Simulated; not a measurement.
# A thicker film of AgBr (001) from two thinner ones

In a field along its normal an insulating film takes a dipole p. Written as a length, p/(ε₀AE), it should grow by 1 − 1/ε for each ångström added.

How it was computed: unnamed code, plane waves with PAW datasets (the program's set soft_2), PBE; rocksalt films relaxed at a bulk in-plane lattice constant near the measured one, then held in weak fields of both signs with a dipole correction (A is the cell's area, E the outer field).

```
    run  distance between the outer atoms (Å)  p/(ε₀AE) (Å)
3 units                                 6.060         7.376
5 units                                12.024        12.274
8 units                                20.924             ?
```

Q: Estimate the withheld value from the rows shown.

Two rows fix a line: slope = (12.274 − 7.376) / (12.024 − 6.060) = 0.8213, intercept 2.3988. That slope means ε = 1/(1 − 0.8213) = 5.60. At 20.924 it gives 0.8213 × 20.924 + 2.3988 = 19.584 Å, beyond the rows fitted. Rounding of the rows alone allows about ±0.004 Å there; two rows can't show whether the line holds.

The run itself gives 19.625 Å: a miss of +0.041 Å, or 0.2 % of the value. The length is met to within 1 %, though ε is more sensitive than the length: the two thickest films give ε = 5.75.

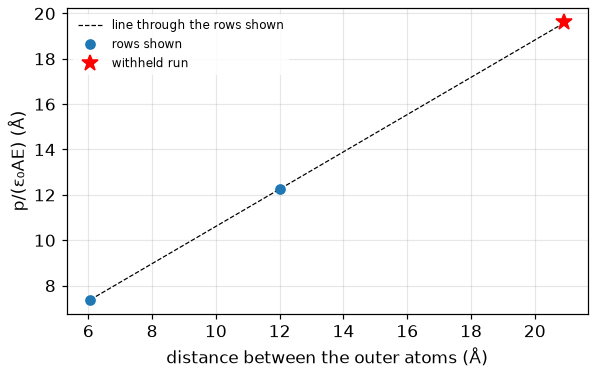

The fit and the withheld run.

Caveats: This is the electronic response alone. A unit is one step of the cut along the normal (a plane, a pair of planes or a cell), and the layers relax along it, away from their bulk spacing where the functional's lattice constant differs from the one held.

Wall times in the study that this comes from, which may hold more runs than are used here (AgBr), all on 4 threads of Arm Neoverse V1, shared host:

| run | level | atoms | k-mesh | cutoff | runs | wall time |
| --- | --- | --- | --- | --- | --- | --- |
| relaxation of atoms | PBE | 6 | 6×6×1 | 420 eV | 3 | 15 to 16 s each |
| SCF | PBE | 6 | 6×6×1 | 420 eV | 3 | 5.5 to 6.2 s each |
| relaxation of atoms | PBE | 10 | 6×6×1 | 420 eV | 3 | 40 to 43 s each |
| SCF | PBE | 10 | 6×6×1 | 420 eV | 3 | 14 to 15 s each |
| relaxation of atoms | PBE | 16 | 6×6×1 | 420 eV | 3 | 1.7 to 2.1 min each |
| SCF and DOS | PBE | 16 | 6×6×1 | 420 eV | 1 | 36 s |
| SCF | PBE | 16 | 6×6×1 | 420 eV | 2 | 40 s each |
| SCF and bands | PBE | 2 | 8×8×8 | 420 eV | 1 | 1 s |
| align-bands (post-processing) | PBE | 16 | – | – | 2 | 0.06 to 0.09 s each |
| SCF | HSE06 | 2 | 6×6×6 | 420 eV | 1 | 6.5 s |

[Logs are printed without paths, hosts, clocks, repeated set-up lines and the standing remarks that a program may print on its own settings, such as how far it seeks lower states.]
